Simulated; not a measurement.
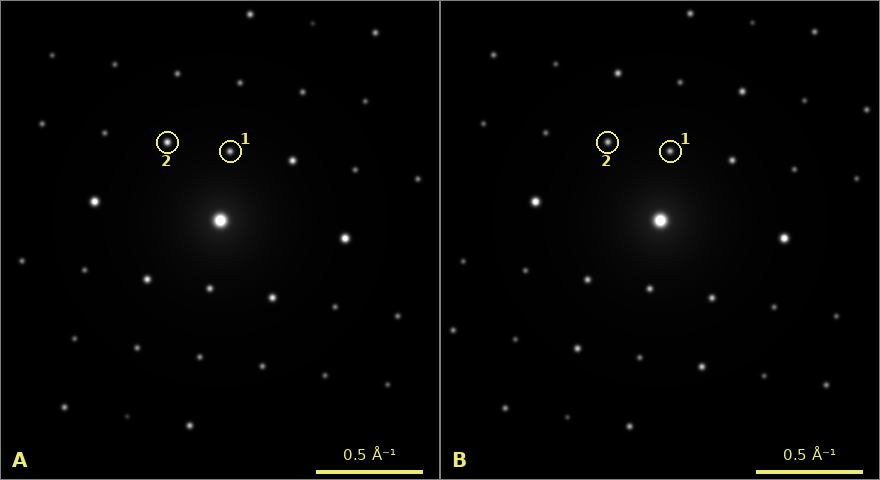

Kinematic electron diffraction patterns (300 kV, B = 0.5 Å², same scale) along [101] of the run's own cell, for the start and the end of one relaxation of NbAsC with DFT, PAW plane waves, r2scan. k mesh 9×9×4. The start is a generated model structure, and the relaxation ends in the nearest stationary point of its symmetry, not necessarily the ground state. Spot 1 is -1 0 1 and spot 2 is -1 -1 1 in both.

Start structure:

```
C As Nb
1.0
     3.34083    0.00000    0.00000
     0.00000    3.34083    0.00000
     0.00000    0.00000    7.50182
C As Nb
2 2 2
Direct
  0.00000 0.00000 0.00000
  0.50000 0.50000 0.00000
  0.50000 0.00000 0.60900
  0.00000 0.50000 0.39100
  0.50000 0.00000 0.25600
  0.00000 0.50000 0.74400
```

### Which pattern belongs to the start structure, and which to the relaxed one?

A is the start: its cell gives d(1) = 3.052 Å, d(2) = 2.253 Å and an angle of 42.4°. The spot positions hardly differ, so the intensities decide: those computed from the start structure match A, and B is the relaxed structure.

### Name reflections whose intensity changes strongly on relaxation.

2 -1 -2 goes from 7.2 to 22 % of the strongest spot; 1 -1 -1 goes from 38 to 19 % of the strongest spot.

### Summarise the relaxation behind the change.

The volume changed by -4.0 % to 13.39 Å³ an atom; with the mean shift removed, the atoms moved by up to 0.30 Å relative to the cell; the space group stayed P4/nmm (No. 129); the free energy fell by 320 meV an atom. Relaxed cell: a = 3.364 Å, b = 3.364 Å, c = 7.100 Å, α = 90.00°, β = 90.00°, γ = 90.00°.

Time and hardware: the run behind this (6 atoms in its input) took 2.2 min (wall time) on 2 threads of Arm Neoverse V1. Command: `dft run input.yaml --threads 2 --pin off --max-ram 3584MiB --backend cpu --events-out ev --progress --plain --runs-dir out`. The host was shared, and the program was a development build.
